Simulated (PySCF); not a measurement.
HF

```yaml
atoms:
  - { symbol: H, position_ang: [0.0000, 0.0000, -0.8794] }
  - { symbol: F, position_ang: [0.0000, 0.0000, 0.0466] }
```

Method: PBE0/pcseg-1, non-relativistic, at a bond length of 0.926 Å (PySCF).

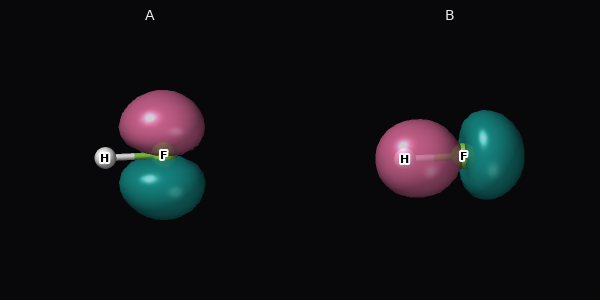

Figure 1. Two frontier orbitals, each drawn at the value that holds 80 % of its norm (teal and pink are the two phases), in no order; of a degenerate pair one member is drawn.

> Name the orbitals and rank them from lowest to highest energy.

Orbital B: σ, occupied, −15.08 eV; mainly on F (80 %).
Orbital A: π, occupied, −11.32 eV; mainly on F (100 %).

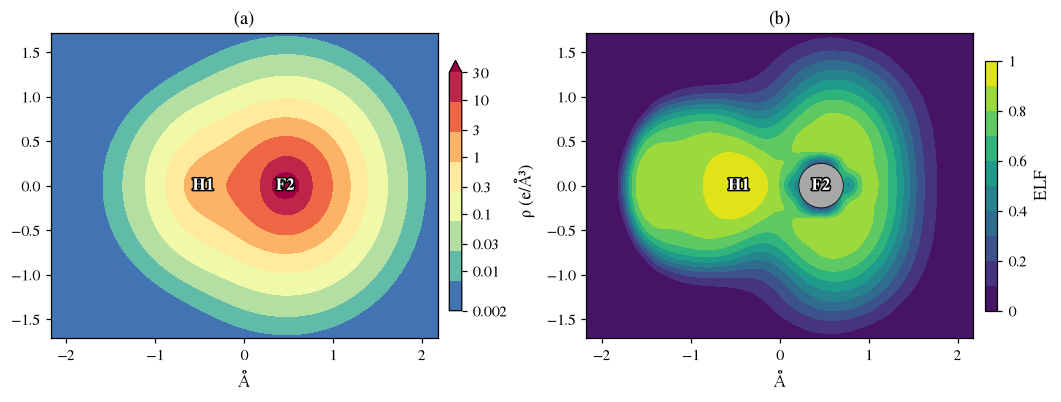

Figure 2. (a) electron density; (b) ELF on a plane that holds the molecular axis. Grey discs cover the atomic cores in the ELF map.

> Interpret the plot.

- The plane passes through H and F nuclei.
- F–H (0.93 Å): the density is about 4.5 e/Å³ at the midpoint; the ELF climbs to about 1 towards the hydrogen, as it does in any bond to H: a covalent bond by its length.
- The ELF also peaks beside F2, away from the bonds: lone-pair regions.

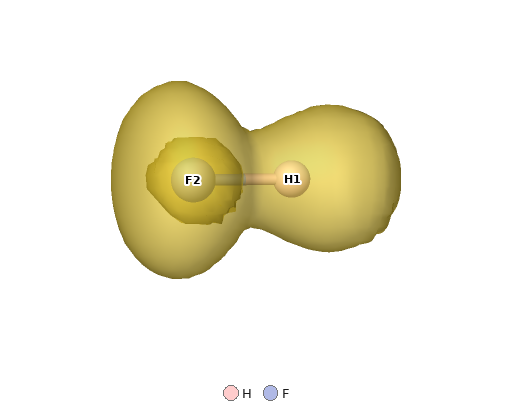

Figure 3. Isosurface of the electron localisation function at 0.75 (yellow), seen from one side. Core shells and regions of very low density are left out.

> Identify the bonds, lone pairs and shells in this picture.

The ELF exceeds this value in one joined region spread over several atoms (F, H), in which their bonds and any lone pairs are merged.

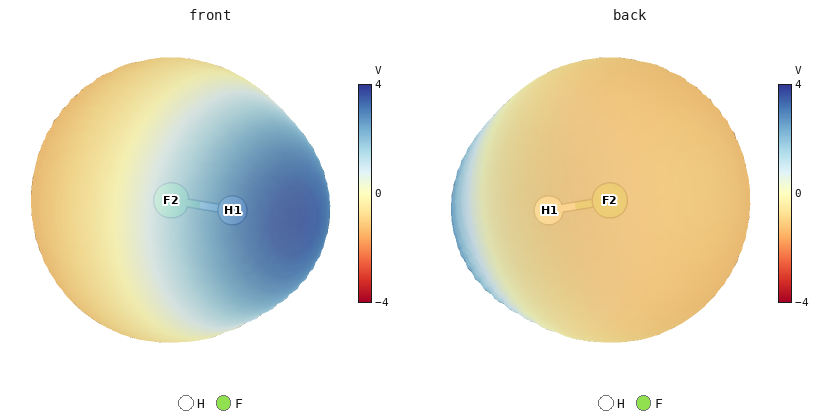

Figure 4. The molecular electrostatic potential painted on the density surface at 0.002 e/bohr³, seen from the front and from behind; the colour scale runs from red (negative) to blue (positive).

> Where is the surface potential most negative and most positive?

The most negative region (about −1.2 V, or −28 kcal/mol for a unit charge) lies over F2, the most positive (about +3.5 V, or +81 kcal/mol for a unit charge) over H1.
